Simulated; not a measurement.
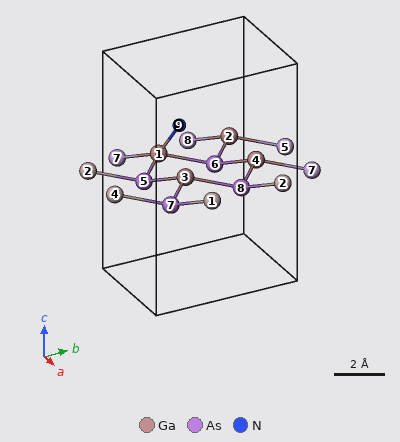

*The input geometry (ball-and-stick view of the cell of the calculation, with the vacuum cut short, seen slightly off an axis; neighbours outside the cell are drawn fainter; atoms are numbered from 1 in the order of the input). An atom can appear more than once, as a periodic image.*

Near neighbours in the periodic cell (some may lie outside the picture): Ga has 3 As at 2.40 Å and 1 N at 1.80 Å; Ga has 3 As at 2.40 Å; As has 3 Ga at 2.40 Å; N has 1 Ga at 1.80 Å.

# Ga₄As₄N: geometry relaxation (part 1 of 3)

The run: geometry relaxation of Ga₄As₄N (slab, 9 atoms in the cell). Method and program: DFT PBE+D3(BJ), scalar-relativistic, plane waves, PAW, PAW set soft_1, spin-polarised.

The input holds or restrains some coordinates. Forces given for the steps count only the free coordinates. Figures and captions count atoms from 1; the log counts them from 0 in places.

**Input file**
```yaml
crystal:
  lattice:
    - [8.048301497, 0.0, 0.0]
    - [-4.0241507485, 6.9700335537, 0.0]
    - [0.0, 0.0, 16.0876032279]
  atoms:
    - { symbol: Ga, position: [0.1666666667, 0.3333333333, 0.285163872] }
    - { symbol: Ga, position: [0.1666666667, 0.8333333333, 0.285163872] }
    - { symbol: Ga, position: [0.6666666667, 0.3333333333, 0.285163872] }
    - { symbol: Ga, position: [0.6666666667, 0.8333333333, 0.285163872] }
    - { symbol: As, position: [0.3333333333, 0.1666666667, 0.2486386532] }
    - { symbol: As, position: [0.3333333333, 0.6666666667, 0.2486386532] }
    - { symbol: As, position: [0.8333333333, 0.1666666667, 0.2486386532] }
    - { symbol: As, position: [0.8333333333, 0.6666666667, 0.2486386532] }
    - { symbol: "N", position: [0.3333333333, 0.4166666667, 0.3702791297], spin: 3.0 }
basis:
  ecutwfc: 420
kpoints:
  mp_grid: { grid: [6, 6, 1] }
hamiltonian:
  xc: pbe
  pseudopotentials: { kind: paw, paw: { folder: soft_1 } }
  dispersion: d3bj
scf:
  occupations: { method: gaussian, width: 0.05 }
output:
  forces: true
  eigenvalues: true
  populations: true
magnetization:
  spin_polarized: true
relax:
  adjacent_minimum: "off"
  f_tol: 0.025
  max_steps: 16
  constraints: [{ sites: [0, 1, 2, 3, 4, 5, 6, 7] }, { sites: [8], fix: xy }]
efield:
  axis: 3
  dipole_correction: true
  ramp_width: 0.04
```

Run as:
```bash
dft run input.yaml --threads 2 --pin off --max-ram 6144MiB --backend cpu --events-out ev --progress --plain --runs-dir out
```

**Output**
```
Engine: dft, x86_64-unknown-linux-gnu
Pseudopotentials: kind: paw
Pseudopotential: Ga, paw, valence charge 13, recommended cutoff 420 eV (normal), [file]
Pseudopotential: As, paw, valence charge 15, recommended cutoff 420 eV (normal), [file]
Pseudopotential: N, paw, valence charge 5, recommended cutoff 420 eV (normal), [file]
Functional definition: PBE
  parameter kappa = 0.804
  parameter beta = 0.06672455060314922
  exchange = pbe_x(kappa = kappa, mu = beta*pi^2/3)
  correlation = pbe_c(beta = beta)
Crystal: 9 atoms, lattice volume = 902.465 Å³
Basis set: ecut = 420 eV, 17639 PW (Γ), exchange–correlation on 108×108×216 points (8 copies of the dense FFT grid, shifted against one another)
Bands: 72, of which v1, the nominal top of the filled ones, is band 59 counted from 1 (58 counted from 0)
Symmetry: 2 space group operations
k-points: 13 of 36 (time reversal used)
Non-local potential: Ga, projectors of the file, l = 0: 2, l = 1: 2, l = 2: 3, l = 3: 1
Non-local potential: As, projectors of the file, l = 0: 2, l = 1: 2, l = 2: 3, l = 3: 1
Non-local potential: N, projectors of the file, l = 0: 2, l = 1: 2, l = 2: 1
PAW form: soft (Blöchl's): semilocal exchange-correlation on the pseudo side does not see the compensation charge
PAW one-centre angular grid: Ga, 590 points (default); XC on 64 Gauss nodes
PAW one-centre angular grid: As, 590 points (default); XC on 64 Gauss nodes
PAW one-centre angular grid: N, 110 points (default); XC on 64 Gauss nodes
Initial density: superposition of atomic densities (neutral atoms: chi_scale 0, normalization atom)
Starting moments: Σ|m| = 3 μB on 1 of 9 sites
Initial wavefunctions: pseudopotential atomic-orbital guess
Functional: x = pbe(κ = 0.804, μ = 0.2195149727645171), c = pbe(β = 0.06672455060314922)
SCF iter   1: F=—  HF=-34937.697070 eV  |F-HF|=—  |Δ(HF+E_count)|=         —  Δρ=2.41e-2 (↑9.38e-3 ↓2.41e-2)  dr2=9.52e0  dr2_m=1.38e0  M=1.018 μB ∫|m|=1.810 μB  β_m=0.30  ethr=3.10e-3  p=0.000 e·Å  D=4.19e-6 V/Å  ΔV_dip=-0.00 eV  dr2_dipole=4.24e-2  V_vac-E_F(+/−)=6.51/6.51 eV  ⟨swp⟩=7.5  Hψ=7833  notcnv=0  defer=3
efield: sawtooth ramp at fractional position 0.7895 (placed from the atoms, in the widest stretch of the axis that holds none; the zero of the levels goes with the place), width 0.0400; the density the first Hamiltonian is built on has a dipole p = 0.000 e·Å; the dipole correction subtracts the counter field D = 4.19e-6 V/Å, which shifts the + side's vacuum level by -0.00 eV against the − side's; the planar-averaged density in the ramp window peaks in size at 4.9e-6 e/Å³
preconditioner: auto → Resta (q_TF=auto, 1.941 Å⁻¹)  ε∞=1.7  [insulator: Δε(μ)=0.078 eV  Ē_g=13.371 eV  σ=0.050 eV  W_gap=0.68  n_scr=110 (ndim 8)  ℏωp=10.8 eV  f_vac=0.697  D(μ)=1.38/eV (n_scr^D=2)  ε∞_Penn≈1.7  vacuum switching on, ρ_ref=1.3e-2 e/Å³]
spin=Collinear: Resta preconditioning applied to the charge; magnetization (m = ρ↑ − ρ↓) channel mixes plain (no charge-response kernel on spin).
SCF iter   2: F=—  HF=-34937.021207 eV  |F-HF|=—  |Δ(HF+E_count)|=   6.76e-1  Δρ=1.27e-2 (↑1.27e-2 ↓6.79e-3)  dr2=3.76e0  dr2_m=3.26e-1  M=1.942 μB ∫|m|=2.142 μB  β_m=0.30  ethr=3.10e-3  p=-0.139 e·Å  D=-2.79e-2 V/Å  ΔV_dip=0.45 eV  dr2_dipole=2.27e-1  V_vac-E_F(+/−)=5.83/5.39 eV  ⟨swp⟩=3.0  Hψ=3242  notcnv=0  defer=168  κ⁻¹=1.0e0(r=1)
preconditioner: auto → LDOS  [metal: Δε(μ)=0.008 eV  Ē_g=13.555 eV  σ=0.050 eV  W_gap=0.09  n_scr=110 (ndim 8)  ℏωp=10.8 eV  f_vac=0.702  D(μ)=10.68/eV (n_scr^D=36)]
spin=Collinear: LDOS preconditioning applied to the charge; magnetization (m = ρ↑ − ρ↓) channel mixes plain (no charge-response kernel on spin).
SCF iter   3: F=—  HF=-34936.850586 eV  |F-HF|=—  |Δ(HF+E_count)|=   1.71e-1  Δρ=1.06e-2 (↑8.09e-3 ↓1.06e-2)  dr2=1.05e0  dr2_m=4.78e-1  M=1.021 μB ∫|m|=1.879 μB  β_m=0.30  ethr=3.10e-3  p=-0.061 e·Å  D=-1.21e-2 V/Å  ΔV_dip=0.20 eV  dr2_dipole=6.95e-3  V_vac-E_F(+/−)=5.98/5.79 eV  ⟨swp⟩=2.5  Hψ=2338  notcnv=0  defer=166  κ⁻¹=1.6e-2(r=2)
SCF iter   4: F=—  HF=-34936.844625 eV  |F-HF|=—  |Δ(HF+E_count)|=   5.96e-3  Δρ=6.87e-3 (↑6.87e-3 ↓5.65e-3)  dr2=1.56e-1  dr2_m=2.96e-1  M=1.003 μB ∫|m|=1.814 μB  β_m=0.30  ethr=9.01e-4  p=-0.042 e·Å  D=-8.39e-3 V/Å  ΔV_dip=0.14 eV  dr2_dipole=4.53e-3  V_vac-E_F(+/−)=5.48/5.35 eV  ⟨swp⟩=3.0  Hψ=2712  notcnv=0  defer=171  κ⁻¹=3.2e-3(r=3)
SCF iter   5: F=—  HF=-34936.931727 eV  |F-HF|=—  |Δ(HF+E_count)|=   8.71e-2  Δρ=4.90e-3 (↑4.39e-3 ↓4.90e-3)  dr2=2.07e-2  dr2_m=1.75e-1  M=1.000 μB ∫|m|=1.755 μB  β_m=0.30  ethr=1.34e-4  p=-0.019 e·Å  D=-3.75e-3 V/Å  ΔV_dip=0.06 eV  dr2_dipole=2.27e-4  V_vac-E_F(+/−)=5.34/5.28 eV  ⟨swp⟩=2.6  Hψ=2634  notcnv=0  defer=185  κ⁻¹=3.0e-4(r=4)
SCF iter   6: F=—  HF=-34936.992663 eV  |F-HF|=—  |Δ(HF+E_count)|=   6.09e-2  Δρ=3.83e-3 (↑3.83e-3 ↓3.52e-3)  dr2=3.60e-3  dr2_m=1.11e-1  M=1.000 μB ∫|m|=1.706 μB  β_m=0.30  ethr=1.77e-5  p=-0.021 e·Å  D=-4.14e-3 V/Å  ΔV_dip=0.07 eV  dr2_dipole=8.28e-5  V_vac-E_F(+/−)=5.24/5.18 eV  ⟨swp⟩=2.1  Hψ=2787  notcnv=0  defer=186  κ⁻¹=1.0e-4(r=5)
SCF iter   7: F=—  HF=-34937.028159 eV  |F-HF|=—  |Δ(HF+E_count)|=   3.55e-2  Δρ=2.94e-3 (↑2.88e-3 ↓2.94e-3)  dr2=1.01e-3  dr2_m=6.97e-2  M=1.000 μB ∫|m|=1.666 μB  β_m=0.30  ethr=3.08e-6  p=-0.017 e·Å  D=-3.33e-3 V/Å  ΔV_dip=0.05 eV  dr2_dipole=3.46e-5  V_vac-E_F(+/−)=5.20/5.14 eV  ⟨swp⟩=2.3  Hψ=2767  notcnv=0  defer=186  κ⁻¹=1.1e-5(r=6)
SCF iter   8: F=—  HF=-34937.049744 eV  |F-HF|=—  |Δ(HF+E_count)|=   2.16e-2  Δρ=2.34e-3 (↑2.34e-3 ↓2.31e-3)  dr2=2.16e-4  dr2_m=4.47e-2  M=1.000 μB ∫|m|=1.633 μB  β_m=1.20  ethr=8.64e-7  p=-0.019 e·Å  D=-3.73e-3 V/Å  ΔV_dip=0.06 eV  dr2_dipole=1.28e-5  V_vac-E_F(+/−)=5.18/5.12 eV  ⟨swp⟩=2.9  Hψ=2763  notcnv=0  defer=186
Mixer restart at iter 8: flushing history
spin-set hold released at iteration 8 (site moments contracting): the magnetisation degrees of freedom join the quasi-Newton model from the next iteration; the mixer history was flushed
SCF iter   9: F=—  HF=-34937.078570 eV  |F-HF|=—  |Δ(HF+E_count)|=   2.88e-2  Δρ=5.98e-4 (↑5.09e-4 ↓5.98e-4)  dr2=2.77e-3  dr2_m=2.25e-3  M=1.000 μB ∫|m|=1.538 μB  β_m=0.34  ethr=1.85e-7  p=-0.020 e·Å  D=-4.02e-3 V/Å  ΔV_dip=0.06 eV  dr2_dipole=2.05e-4  V_vac-E_F(+/−)=5.14/5.08 eV  ⟨swp⟩=4.5  Hψ=4061  notcnv=0  defer=186
density mixer auto → msr1: a metal under ldos (density of states about μ 0.41 of a free-electron gas's, 110 screened modes)
SCF iter  10: F=—  HF=-34937.083287 eV  |F-HF|=—  |Δ(HF+E_count)|=   4.72e-3  Δρ=4.00e-4 (↑4.00e-4 ↓3.76e-4)  dr2=9.58e-4  dr2_m=1.08e-3  M=1.000 μB ∫|m|=1.509 μB  β_m=0.67  ethr=1.85e-7  p=-0.025 e·Å  D=-5.01e-3 V/Å  ΔV_dip=0.08 eV  dr2_dipole=4.72e-5  V_vac-E_F(+/−)=5.14/5.06 eV  ⟨swp⟩=3.0  Hψ=3016  notcnv=0  defer=186
SCF iter  11: F=—  HF=-34937.089760 eV  |F-HF|=—  |Δ(HF+E_count)|=   6.47e-3  Δρ=1.92e-4 (↑1.92e-4 ↓1.73e-4)  dr2=2.50e-4  dr2_m=2.60e-4  M=1.000 μB ∫|m|=1.444 μB  β_m=0.80  ethr=1.85e-7  p=-0.028 e·Å  D=-5.61e-3 V/Å  ΔV_dip=0.09 eV  dr2_dipole=4.92e-5  V_vac-E_F(+/−)=5.14/5.05 eV  ⟨swp⟩=3.0  Hψ=4001  notcnv=0  defer=186
SCF iter  12: F=—  HF=-34937.090247 eV  |F-HF|=—  |Δ(HF+E_count)|=   4.87e-4  Δρ=1.33e-4 (↑1.33e-4 ↓9.53e-5)  dr2=2.09e-4  dr2_m=9.76e-5  M=1.000 μB ∫|m|=1.423 μB  β_m=0.85  ethr=1.85e-7  p=-0.036 e·Å  D=-7.19e-3 V/Å  ΔV_dip=0.12 eV  dr2_dipole=3.57e-5  V_vac-E_F(+/−)=5.15/5.04 eV  ⟨swp⟩=2.7  Hψ=3206  notcnv=0  defer=187
SCF iter  13: F=—  HF=-34937.090416 eV  |F-HF|=—  |Δ(HF+E_count)|=   1.69e-4  Δρ=7.01e-5 (↑7.01e-5 ↓5.47e-5)  dr2=8.19e-5  dr2_m=2.70e-5  M=1.000 μB ∫|m|=1.408 μB  β_m=0.81  ethr=1.78e-7  p=-0.032 e·Å  D=-6.32e-3 V/Å  ΔV_dip=0.10 eV  dr2_dipole=7.83e-6  V_vac-E_F(+/−)=5.14/5.04 eV  ⟨swp⟩=2.0  Hψ=2687  notcnv=0  defer=189
SCF iter  14: F=—  HF=-34937.090464 eV  |F-HF|=—  |Δ(HF+E_count)|=   4.79e-5  Δρ=3.08e-5 (↑3.08e-5 ↓2.45e-5)  dr2=1.72e-5  dr2_m=5.04e-6  M=1.000 μB ∫|m|=1.398 μB  β_m=0.73  ethr=7.00e-8  p=-0.033 e·Å  D=-6.67e-3 V/Å  ΔV_dip=0.11 eV  dr2_dipole=2.26e-7  V_vac-E_F(+/−)=5.15/5.04 eV  ⟨swp⟩=2.0  Hψ=2678  notcnv=0  defer=189
SCF iter  15: F=—  HF=-34937.090472 eV  |F-HF|=—  |Δ(HF+E_count)|=   7.88e-6  Δρ=8.64e-6 (↑8.64e-6 ↓8.36e-6)  dr2=5.00e-7  dr2_m=5.29e-7  M=1.000 μB ∫|m|=1.394 μB  β_m=0.75  ethr=1.34e-8  p=-0.034 e·Å  D=-6.77e-3 V/Å  ΔV_dip=0.11 eV  dr2_dipole=5.91e-11  V_vac-E_F(+/−)=5.15/5.04 eV  ⟨swp⟩=14.9  Hψ=9078  notcnv=0
SCF iter  16: F=-34937.090473 eV  HF=-34937.090473 eV  |F-HF|=7.90e-8  |Δ(HF+E_count)|=   1.09e-6  Δρ=3.85e-6 (↑3.71e-6 ↓3.85e-6)  dr2=1.65e-7  dr2_m=9.44e-8  M=1.000 μB ∫|m|=1.392 μB  ethr=4.27e-10  p=-0.034 e·Å  D=-6.77e-3 V/Å  ΔV_dip=0.11 eV  dr2_dipole=3.63e-9  V_vac-E_F(+/−)=5.15/5.04 eV  ⟨swp⟩=6.3  Hψ=6164  notcnv=0
SCF 1 converged in 16 iterations: F = -34937.090473 eV  dr2 = 1.65e-7
  greatest PAW one-centre occupation: 0.999 electrons in one spin orbital (limit 2), on the As atom at site 4 (counted from 0), in its partial waves of l = 2
relax step   1: F+E_penalty+E_count = -34937.09047287 eV  Δ(F+E_penalty+E_count) = +0.000e0 eV  max|allowed force component| = 6.093e-1 eV/Å  Δτ_max = 0.0000 Å  (16 SCF iters, dr2 threshold 1.56e-5 eV, accepted)
Initial density: handed on by an earlier stage of this run
Starting moments: Σ|m| = 3 μB on 1 of 9 sites; this step starts from the density that it was given
Initial wavefunctions: those handed on with the density
iter 1 solved again at ethr=5.89e-6 eV; its pass at ethr=3.10e-3 eV (dr2=6.89e-3 eV) is discarded
```

Time and hardware: a run of the PBE+D3(BJ) relaxation behind this (9 atoms in its input) took 11 min of wall time on 2 threads of Arm Neoverse N1, with a peak memory of 1.9 GiB. The host was shared with other jobs. The program was a development build.
